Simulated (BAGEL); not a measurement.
# A workflow on singlet C2H5BN+

Wanted: a single-point energy (singlet C2H5BN+, HF/def2-SV(P)), then a single-point energy (doublet C2H5BN, NEVPT2(3,3)/def2-SV(P)), then the energy (doublet C2H5BN, CASPT2(3,3)/def2-SV(P)) of C2H5BN. 

The calculation is run with BAGEL 1.2.2.

4 further runs of the same task are left out: 4 set aside as unsound or not needed.

## (1) The structure to begin with

C2H5BN+ has 9 atoms, charge +1, and is taken as a singlet. SMILES of the parent species: `B[N]C=C`. The B1–H6 distance was set to 1.382 Å, away from the relaxed value. That shape belongs to the parent species and isn't relaxed for this state.

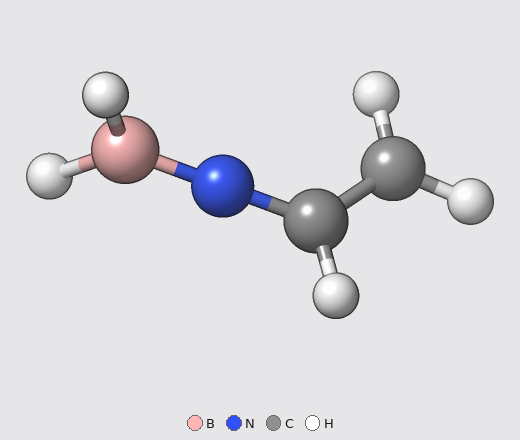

The structure, seen from a chosen angle (boron pink, nitrogen blue, carbon grey, hydrogen white).

## (2) The energy at HF/def2-SV(P) (density fitting with svp-jkfit) (run 1)

The input, input.json:

```json
{ "bagel": [

{
  "title": "molecule",
  "basis": "def2-sv_p_.json",
  "df_basis": "svp-jkfit",
  "angstrom": true,
  "geometry": [
    { "atom": "B", "xyz": [      -0.880455,       1.578483,       0.041147 ] },
    { "atom": "N", "xyz": [      -0.502255,       0.291383,       0.045347 ] },
    { "atom": "C", "xyz": [      -0.142055,      -0.940717,       0.049447 ] },
    { "atom": "C", "xyz": [       1.145145,      -1.366917,       0.363847 ] },
    { "atom": "H", "xyz": [      -1.316755,       2.067683,       1.048347 ] },
    { "atom": "H", "xyz": [      -0.758900,       2.316900,      -1.120700 ] },
    { "atom": "H", "xyz": [      -0.887255,      -1.698117,      -0.208053 ] },
    { "atom": "H", "xyz": [       1.394745,      -2.419617,       0.351947 ] },
    { "atom": "H", "xyz": [       1.909545,      -0.645817,       0.623847 ] }
  ]
},

{
  "title": "hf",
  "charge": 1
},

{
  "title": "print",
  "file": "orbitals.molden",
  "orbitals": true
}

]}
```

The basis set def2-SV(P) is read from a file made from the Basis Set Exchange's data (not shown).

On the command line:

```bash
$ BAGEL_NUM_THREADS=1 BAGEL input.json > input.out
```

Standard output:

```text
* using 1 threads per process

  ===============================================================
  ===============================================================

  *** Geometry ***

  { "atom" : "B", "xyz" : [     -1.663819,      2.982901,      0.077757 ] },
  { "atom" : "N", "xyz" : [     -0.949124,      0.550634,      0.085693 ] },
  { "atom" : "C", "xyz" : [     -0.268445,     -1.777697,      0.093441 ] },
  { "atom" : "C", "xyz" : [      2.164010,     -2.583099,      0.687571 ] },
  { "atom" : "H", "xyz" : [     -2.488306,      3.907355,      1.981089 ] },
  { "atom" : "H", "xyz" : [     -1.434113,      4.378306,     -2.117816 ] },
  { "atom" : "H", "xyz" : [     -1.676669,     -3.208976,     -0.393163 ] },
  { "atom" : "H", "xyz" : [      2.635686,     -4.572413,      0.665083 ] },
  { "atom" : "H", "xyz" : [      3.608517,     -1.220417,      1.178900 ] },

  Number of auxiliary basis functions:      392

  Since a DF basis is specified, we compute 2- and 3-index integrals:
    o Being stored without compression. Storage requirement is 0.014 GB

  Number of basis functions:       66
  Number of electrons      :       29

    * METHOD: MOLECULE                             0.13

  *** RHF ***

  === Nuclear Repulsion ===
    96.6346872510

      * DIIS with orbital gradients will be used.

  === RHF iteration (def2-sv_p_.json) ===
      0       -157.16113373          0.01706815           0.02
      1       -157.25216057          0.01068628           0.02
      2       -157.28186171          0.00323672           0.02
      3       -157.28698639          0.00081362           0.02
      4       -157.28754516          0.00039445           0.02
      5       -157.28769017          0.00007500           0.02
      6       -157.28769400          0.00001463           0.02
      7       -157.28769416          0.00000586           0.02
      8       -157.28769419          0.00000255           0.02
      9       -157.28769420          0.00000109           0.02
     10       -157.28769420          0.00000040           0.02
     11       -157.28769420          0.00000018           0.02
     12       -157.28769420          0.00000009           0.02
     13       -157.28769420          0.00000003           0.02
     14       -157.28769420          0.00000001           0.02
     15       -157.28769420          0.00000000           0.03
    * SCF iteration converged.

    * Permanent dipole moment:
           (   -0.999589,     0.957096,    -0.208473) a.u.

    * METHOD: HF                                   0.47

    * METHOD: PRINT                                0.03

  ===============================================================
```

It took 1 s on 1 thread of AMD EPYC 7R43 (Zen 3), shared host; peak memory 0.14 GiB.

## (3) Doublet neutral C2H5BN: a single-point energy at NEVPT2(3,3)/def2-SV(P) (density fitting with svp-jkfit) (run 2)

The input, input.json:

```json
{ "bagel": [

{
  "title": "molecule",
  "basis": "def2-sv_p_.json",
  "df_basis": "svp-jkfit",
  "angstrom": true,
  "geometry": [
    { "atom": "B", "xyz": [   -0.880455,    1.578483,    0.041147 ] },
    { "atom": "N", "xyz": [   -0.502255,    0.291383,    0.045347 ] },
    { "atom": "C", "xyz": [   -0.142055,   -0.940717,    0.049447 ] },
    { "atom": "C", "xyz": [    1.145145,   -1.366917,    0.363847 ] },
    { "atom": "H", "xyz": [   -1.316755,    2.067683,    1.048347 ] },
    { "atom": "H", "xyz": [   -0.758900,    2.316900,   -1.120700 ] },
    { "atom": "H", "xyz": [   -0.887255,   -1.698117,   -0.208053 ] },
    { "atom": "H", "xyz": [    1.394745,   -2.419617,    0.351947 ] },
    { "atom": "H", "xyz": [    1.909545,   -0.645817,    0.623847 ] }
  ]
},
{
  "title": "hf",
  "charge": 1
},
{
  "title": "casscf",
  "nstate": 1,
  "nact": 3,
  "nclosed": 13,
  "nspin": 1,
  "active": [12, 15, 35],
  "maxiter": 200,
  "natocc": true
},
{
  "title": "nevpt2",
  "nstate": 1,
  "nact": 3,
  "nclosed": 13,
  "nspin": 1,
  "active": [12, 15, 35],
  "maxiter": 200,
  "natocc": true,
  "ncore": 4
},
{
  "title": "print",
  "file": "orbitals.molden",
  "orbitals": true
}

]}
```

The basis set def2-SV(P) is read from a file made from the Basis Set Exchange's data (not shown).

On the command line:

```bash
$ BAGEL_NUM_THREADS=1 BAGEL input.json > input.out
```

Standard output:

```text
* using 1 threads per process

  ===============================================================
  ===============================================================

  *** Geometry ***

  { "atom" : "B", "xyz" : [     -1.663819,      2.982901,      0.077757 ] },
  { "atom" : "N", "xyz" : [     -0.949124,      0.550634,      0.085693 ] },
  { "atom" : "C", "xyz" : [     -0.268445,     -1.777697,      0.093441 ] },
  { "atom" : "C", "xyz" : [      2.164010,     -2.583099,      0.687571 ] },
  { "atom" : "H", "xyz" : [     -2.488306,      3.907355,      1.981089 ] },
  { "atom" : "H", "xyz" : [     -1.434113,      4.378306,     -2.117816 ] },
  { "atom" : "H", "xyz" : [     -1.676669,     -3.208976,     -0.393163 ] },
  { "atom" : "H", "xyz" : [      2.635686,     -4.572413,      0.665083 ] },
  { "atom" : "H", "xyz" : [      3.608517,     -1.220417,      1.178900 ] },

  Number of auxiliary basis functions:      392

  Since a DF basis is specified, we compute 2- and 3-index integrals:
    o Being stored without compression. Storage requirement is 0.014 GB

  Number of basis functions:       66
  Number of electrons      :       29

    * METHOD: MOLECULE                             0.13

  *** RHF ***

  === Nuclear Repulsion ===
    96.6346872510

      * DIIS with orbital gradients will be used.

  === RHF iteration (def2-sv_p_.json) ===
      0       -157.16113373          0.01706815           0.03
      1       -157.25216057          0.01068628           0.03
      2       -157.28186171          0.00323672           0.03
      3       -157.28698639          0.00081362           0.03
      4       -157.28754516          0.00039445           0.03
      5       -157.28769017          0.00007500           0.03
      6       -157.28769400          0.00001463           0.03
      7       -157.28769416          0.00000586           0.02
      8       -157.28769419          0.00000255           0.02
      9       -157.28769420          0.00000109           0.02
     10       -157.28769420          0.00000040           0.02
     11       -157.28769420          0.00000018           0.02
     12       -157.28769420          0.00000009           0.02
     13       -157.28769420          0.00000003           0.02
     14       -157.28769420          0.00000001           0.02
     15       -157.28769420          0.00000000           0.02
    * SCF iteration converged.

    * Permanent dipole moment:
           (   -0.999589,     0.957096,    -0.208473) a.u.

    * METHOD: HF                                   0.52

  ---------------------------
      CASSCF calculation
  ---------------------------

    ==== Active orbitals : =====
         Orbital 12
         Orbital 15
         Orbital 35
    ============================

    * nstate   :      1
    * nclosed  :     13
    * nact     :      3
    * nvirt    :     50
  === CASSCF iteration (def2-sv_p_.json) ===

    * Using the second-order algorithm

      0  0      -157.55068239     2.09e-02      0.01

      1  0      -157.59051503     1.69e-03      0.15

      2  0      -157.60589928     1.18e-03      0.12

      3  0      -157.60907455     3.13e-04      0.13

      4  0      -157.60912860     2.95e-05      0.13

      5  0      -157.60912929     7.41e-06      0.12

      6  0      -157.60912931     1.86e-06      0.13

      7  0      -157.60912931     4.59e-07      0.13

      8  0      -157.60912931     1.13e-07      0.12

      9  0      -157.60912931     2.80e-08      0.14

     10  0      -157.60912931     7.07e-09      0.10

    * Second-order optimization converged. *

     guess   0:   closed 1..                  open .1.

  === FCI iteration ===

      0  0      -157.59162899     4.98e-02      0.00
      1  0      -157.60909805     2.12e-03      0.00
      2  0      -157.60912900     1.43e-04      0.00
      3  0      -157.60912930     1.93e-05      0.00
      4  0      -157.60912931     4.85e-06      0.00
      5  0      -157.60912931     3.97e-07      0.00
      6  0      -157.60912931     2.39e-08      0.00
      7  0 *    -157.60912931     9.73e-16      0.00

     * ci vector, state   0, <S^2> = 0.7500
       2a.    -0.9931581116
       .a2    -0.1132978156

    * METHOD: CASSCF                               1.34

    * freezing 4 orbitals

  === DF-NEVPT2 calculation ===

    * 3-index integral transformation done
    * assembly done

      NEVPT2 correlation energy:   -0.4550461721      0.09

          (+0)     -0.3508215425
          (+0)'    -0.0191417325
          (+1)     -0.0229714094
          (+1)'    -0.0002579540
          (+2)     -0.0001435024
          (-1)     -0.0561790669
          (-1)'    -0.0004798927
          (-2)     -0.0050510717

      NEVPT2 total energy:       -158.0641754806

    * METHOD: NEVPT2                               0.15

    * METHOD: PRINT                                0.02

  ===============================================================
```

Wall time 2.5 s (1 thread of AMD EPYC 7R43 (Zen 3), shared host); peak memory 0.14 GiB.

## (4) Doublet neutral C2H5BN: a single-point energy at CASPT2(3,3)/def2-SV(P) (density fitting with svp-jkfit) (run 3)

The input, calc.json:

```json
{ "bagel" : [

{
  "title" : "molecule",
  "basis" : "def2-sv_p_.json",
  "df_basis" : "svp-jkfit",
  "angstrom" : "true",
  "geometry" : [
    { "atom" : "B", "xyz" : [   -0.880455,    1.578483,    0.041147 ] },
    { "atom" : "N", "xyz" : [   -0.502255,    0.291383,    0.045347 ] },
    { "atom" : "C", "xyz" : [   -0.142055,   -0.940717,    0.049447 ] },
    { "atom" : "C", "xyz" : [    1.145145,   -1.366917,    0.363847 ] },
    { "atom" : "H", "xyz" : [   -1.316755,    2.067683,    1.048347 ] },
    { "atom" : "H", "xyz" : [   -0.758900,    2.316900,   -1.120700 ] },
    { "atom" : "H", "xyz" : [   -0.887255,   -1.698117,   -0.208053 ] },
    { "atom" : "H", "xyz" : [    1.394745,   -2.419617,    0.351947 ] },
    { "atom" : "H", "xyz" : [    1.909545,   -0.645817,    0.623847 ] }
  ]
},
{
  "title" : "hf",
  "charge" : 1
},
{
  "title" : "casscf",
  "nstate" : 1,
  "nact" : 3,
  "nclosed" : 13,
  "nspin" : 1,
  "active" : [12, 15, 35],
  "maxiter" : 200,
  "natocc" : "true"
},
{
  "title" : "print",
  "file" : "orbitals.molden",
  "orbitals" : "true"
},
{
  "title" : "smith",
  "method" : "caspt2",
  "ms" : "true",
  "xms" : "true",
  "sssr" : "true",
  "shift" : 0.2,
  "shift_imag" : "true",
  "ncore" : 4
}

]}
```

The basis set def2-SV(P) is read from a file made from the Basis Set Exchange's data (not shown).

On the command line:

```bash
$ BAGEL_NUM_THREADS=1 BAGEL calc.json > calc.out
```

Standard output:

```text
* using 1 threads per process

  ===============================================================
  ===============================================================

  *** Geometry ***

  { "atom" : "B", "xyz" : [     -1.663819,      2.982901,      0.077757 ] },
  { "atom" : "N", "xyz" : [     -0.949124,      0.550634,      0.085693 ] },
  { "atom" : "C", "xyz" : [     -0.268445,     -1.777697,      0.093441 ] },
  { "atom" : "C", "xyz" : [      2.164010,     -2.583099,      0.687571 ] },
  { "atom" : "H", "xyz" : [     -2.488306,      3.907355,      1.981089 ] },
  { "atom" : "H", "xyz" : [     -1.434113,      4.378306,     -2.117816 ] },
  { "atom" : "H", "xyz" : [     -1.676669,     -3.208976,     -0.393163 ] },
  { "atom" : "H", "xyz" : [      2.635686,     -4.572413,      0.665083 ] },
  { "atom" : "H", "xyz" : [      3.608517,     -1.220417,      1.178900 ] },

  Number of auxiliary basis functions:      392

  Since a DF basis is specified, we compute 2- and 3-index integrals:
    o Being stored without compression. Storage requirement is 0.014 GB

  Number of basis functions:       66
  Number of electrons      :       29

    * METHOD: MOLECULE                             0.13

  *** RHF ***

  === Nuclear Repulsion ===
    96.6346872510

      * DIIS with orbital gradients will be used.

  === RHF iteration (def2-sv_p_.json) ===
      0       -157.16113373          0.01706815           0.02
      1       -157.25216057          0.01068628           0.02
      2       -157.28186171          0.00323672           0.02
      3       -157.28698639          0.00081362           0.02
      4       -157.28754516          0.00039445           0.02
      5       -157.28769017          0.00007500           0.02
      6       -157.28769400          0.00001463           0.02
      7       -157.28769416          0.00000586           0.02
      8       -157.28769419          0.00000255           0.02
      9       -157.28769420          0.00000109           0.02
     10       -157.28769420          0.00000040           0.02
     11       -157.28769420          0.00000018           0.02
     12       -157.28769420          0.00000009           0.02
     13       -157.28769420          0.00000003           0.03
     14       -157.28769420          0.00000001           0.02
     15       -157.28769420          0.00000000           0.02
    * SCF iteration converged.

    * Permanent dipole moment:
           (   -0.999589,     0.957096,    -0.208473) a.u.

    * METHOD: HF                                   0.46

  ---------------------------
      CASSCF calculation
  ---------------------------

    ==== Active orbitals : =====
         Orbital 12
         Orbital 15
         Orbital 35
    ============================

    * nstate   :      1
    * nclosed  :     13
    * nact     :      3
    * nvirt    :     50
  === CASSCF iteration (def2-sv_p_.json) ===

    * Using the second-order algorithm

      0  0      -157.55068239     2.09e-02      0.01

      1  0      -157.59051503     1.69e-03      0.13

      2  0      -157.60589928     1.18e-03      0.11

      3  0      -157.60907455     3.13e-04      0.12

      4  0      -157.60912860     2.95e-05      0.11

      5  0      -157.60912929     7.41e-06      0.11

      6  0      -157.60912931     1.86e-06      0.11

      7  0      -157.60912931     4.59e-07      0.11

      8  0      -157.60912931     1.13e-07      0.11

      9  0      -157.60912931     2.80e-08      0.11

     10  0      -157.60912931     7.07e-09      0.10

    * Second-order optimization converged. *

     guess   0:   closed 1..                  open .1.

  === FCI iteration ===

      0  0      -157.59162899     4.98e-02      0.00
      1  0      -157.60909805     2.12e-03      0.00
      2  0      -157.60912900     1.43e-04      0.00
      3  0      -157.60912930     1.93e-05      0.00
      4  0      -157.60912931     4.85e-06      0.00
      5  0      -157.60912931     3.97e-07      0.00
      6  0      -157.60912931     2.39e-08      0.00
      7  0 *    -157.60912931     9.73e-16      0.00

     * ci vector, state   0, <S^2> = 0.7500
       2a.    -0.9931581116
       .a2    -0.1132978156

    * METHOD: CASSCF                               1.18

    * METHOD: PRINT                                0.02

  === SMITH program ===

    * freezing 4 orbitals

    * Approximate memory requirement for SMITH calulation per MPI process:
      o Storage requirement for T-amplitude, lambda, and residual is 0.01 GB
      o Storage requirement for MO integrals is 0.00 GB
    * Calculating and saving rdm4f

    * Zeroth order energy : state  0       -1.0673056838

    * CASPT2 iteration is performed using orthogonal basis

      -------------------------------------------  CASPT2 iteration  ---------------------------------------------------
       #      aibj      arbs      arbi      airj      risj      airs      arst      rist         Etot      error   time
      ------------------------------------------------------------------------------------------------------------------

       0  -0.35008  -0.00637  -0.06010  -0.02596  -0.00022  -0.01893  -0.00059  -0.00033   -0.4625766  0.0014428   0.05
       1  -0.35031  -0.00641  -0.06019  -0.02611  -0.00024  -0.01928  -0.00061  -0.00036   -0.4635102  0.0002744   0.04
       2  -0.35032  -0.00641  -0.06020  -0.02612  -0.00024  -0.01928  -0.00061  -0.00037   -0.4635460  0.0000598   0.04
       3  -0.35032  -0.00641  -0.06021  -0.02612  -0.00024  -0.01929  -0.00061  -0.00037   -0.4635476  0.0000137   0.04
       4  -0.35032  -0.00641  -0.06021  -0.02612  -0.00024  -0.01929  -0.00061  -0.00037   -0.4635477  0.0000028   0.04
       5  -0.35032  -0.00641  -0.06021  -0.02612  -0.00024  -0.01929  -0.00061  -0.00037   -0.4635477  0.0000006   0.04

      ------------------------------------------------------------------------------------------------------------------

    * CASPT2 energy : state  0     -158.0761299701
        w/o shift correction       -158.0726769696
        reference weight              0.8508837674

    * METHOD: SMITH                                0.36

  ===============================================================
```

Run time: 2.5 s. Hardware: 1 thread of AMD EPYC 7R43 (Zen 3), shared host; peak memory 0.14 GiB.

## (5) Results

```
                                   quantity          value
         run 1, HF/def2-SV(P): total energy  -157.28769 Eh
          run 1, HF/def2-SV(P): HOMO energy      -17.10 eV
          run 1, HF/def2-SV(P): LUMO energy       -7.11 eV
        run 1, HF/def2-SV(P): HOMO–LUMO gap        9.99 eV
doublet neutral C2H5BN, run 2: total energy  -158.06418 Eh
doublet neutral C2H5BN, run 3: total energy  -158.07613 Eh
```
